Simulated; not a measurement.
# Band structure of puckered SnSe bilayer

Puckered SnSe bilayer; a = 4.498 Å and b = 4.175 Å in the plane. The plot shows bands computed with r²SCAN (a plane-wave cutoff of 500 eV and 10 × 10 × 1 k-points). Zero is the top of the valence band.

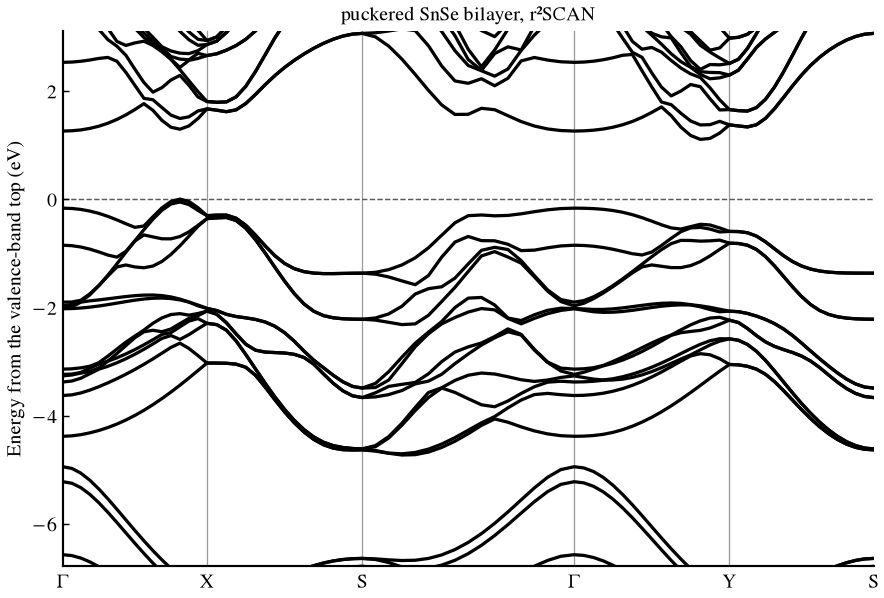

On the lines shown, the highest filled state is between X and Γ (about 19 % of the way from X), the lowest empty one between Y and Γ (about 19 % of the way from Y). That makes an indirect gap of 1.10 eV. Vertical transitions start at 1.29 eV, between X and Γ (about 19 % of the way from X). The top valence bands (12 of them) reach down to −4.7 eV. Spin–orbit coupling is left out.

Run time: 2.8 min on 8 threads of Arm Neoverse N1, shared host (SCF, bands and DOS, r2SCAN-D4, SnSe, 8 atoms, k-mesh 10×10×1, cutoff 500 eV).
